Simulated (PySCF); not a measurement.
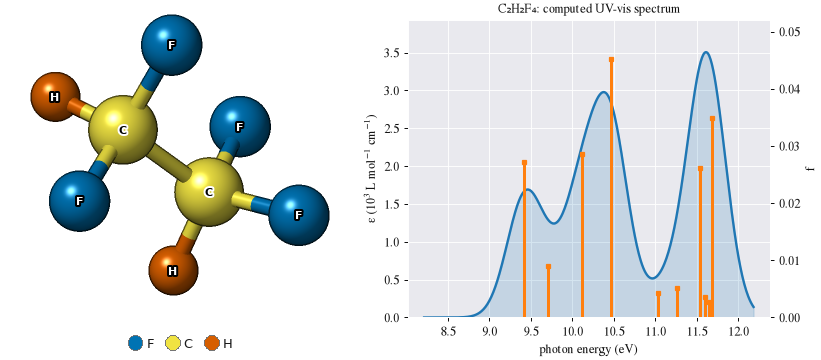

Computed absorption of C₂H₂F₄, SMILES FC(F)C(F)F. Vertical TDDFT excitations, CAM-B3LYP/def2-SVPD with PySCF, at a PBE0-D3(BJ)/def2-SVP geometry (no frequency check), gas phase. The lowest 10 singlet states are shown; each is broadened by a Gaussian of 1/e half-width 0.30 eV. Sticks give oscillator strengths (right axis).

Which of the computed transitions is the brightest, and what character does the calculation give it?

Answer. S4 at 10.46 eV (119 nm), f = 0.045, mainly HOMO → LUMO+3 (75 %).

Does any vertical transition fall in the visible?

Answer. No singlet lies below 3.1 eV (beyond 400 nm), so at this level no vertical transition falls in the visible.

Note: states above the negative HOMO energy depend on the basis; one conformer of a flexible molecule; core orbitals are frozen in the response.

The TDDFT CAM-B3LYP/def2-SVPD run behind this (8 atoms in its input) took 45 s of wall time on one thread of Arm Neoverse N1, with a peak memory of 0.62 GiB. The host was shared, so the time is rough.
